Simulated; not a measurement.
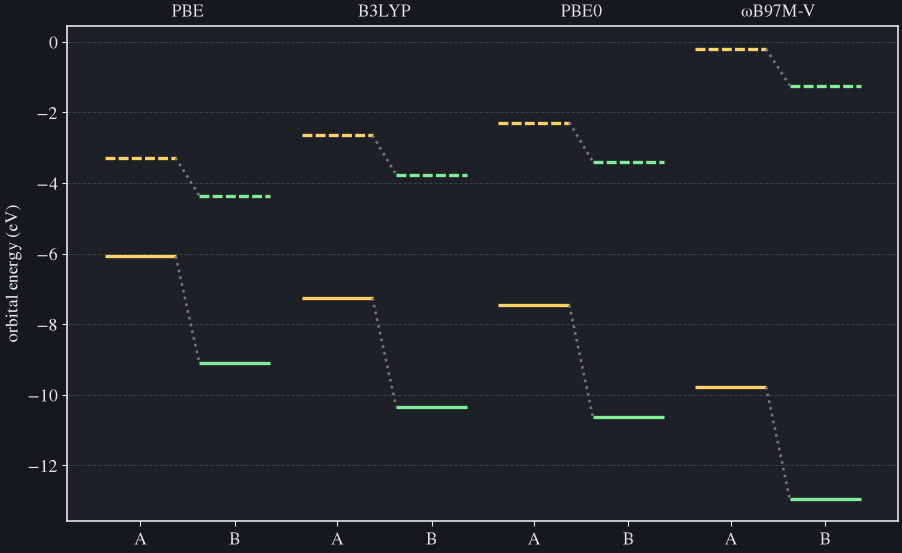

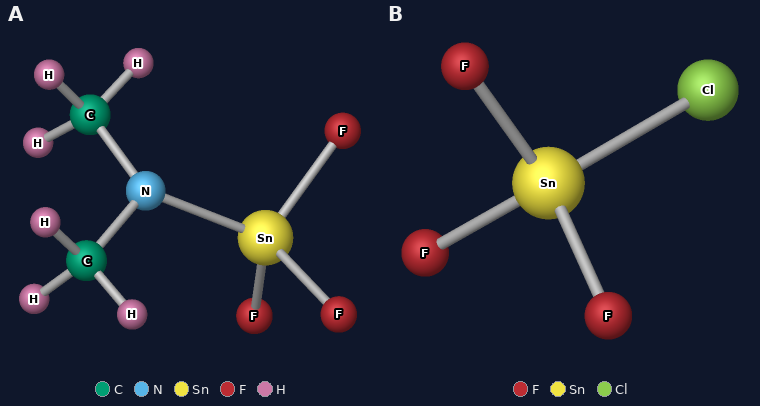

One change: A, C₂H₆F₃NSn (SMILES C[N](C)[Sn]([F])([F])[F]), becomes B, SnClF₃ (SMILES [F][Sn]([F])([F])[Cl]). C₂H₆N (bound through N) on Sn is replaced by Cl. HOMO (solid) and LUMO (dashed) computed in def2-TZVPP at PBE0-D4/def2-TZVP geometries, both minima by their frequencies, gas phase.

### What does the change do to HOMO and LUMO?

PBE: the HOMO falls by 3.02 eV, the LUMO falls by 1.07 eV, and the separation goes from 2.79 to 4.73 eV. B3LYP: the HOMO falls by 3.08 eV, the LUMO falls by 1.11 eV, and the separation goes from 4.61 to 6.58 eV. PBE0: the HOMO falls by 3.18 eV, the LUMO falls by 1.11 eV, and the separation goes from 5.18 to 7.24 eV. ωB97M-V: the HOMO falls by 3.18 eV, the LUMO falls by 1.04 eV, and the separation goes from 9.58 to 11.72 eV.

### Do the functionals agree on the effect?

They agree on the direction for both levels; the HOMO shift lies between −3.18 and −3.02 eV and the LUMO shift between −1.11 and −1.04 eV, while the separations themselves differ by up to 7.0 eV between functionals.

Known limits of this run: core potentials past krypton; spin-orbit coupling is left out, and with Sn it can shift these values.
